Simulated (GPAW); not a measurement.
# Eigenchannels: one Mg atom in a Sc chain

The transmission of one Mg atom in a Sc chain is taken apart here into eigenchannels, independent ways through the junction (LDA in GPAW, DZP basis). They are numbered by size at each energy, so that one number can stand for different waves at different energies. At some energies further channels pass something, which are left out here. The atoms stand where they were built, without relaxation. Both spins are treated alike.

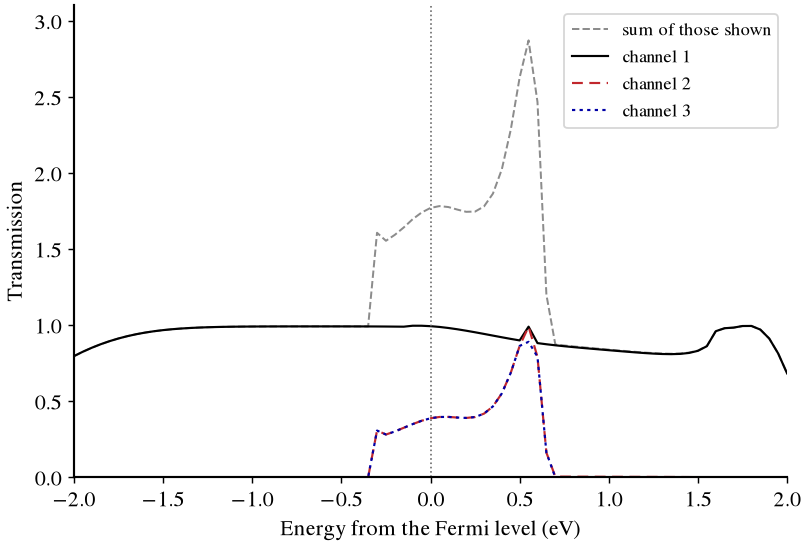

At the Fermi level channel 1, channel 2 and channel 3 pass 0.99, 0.39 and 0.39 of an electron wave for each spin. In this window channel 2 passes more than a tenth only between −0.30 and 0.65 eV. The leads are straight, evenly spaced chains, which a free chain of such atoms needn't be.

Unless a measurement is named, the values are calculated.

Cost of the run (GPAW, transmission, LDA, LCAO, MgSc12, 13 atoms, k-mesh 1×1×2, basis dzp, transverse mesh 1×1): 2 min of wall time on 2 threads of Arm Neoverse V2, shared host.
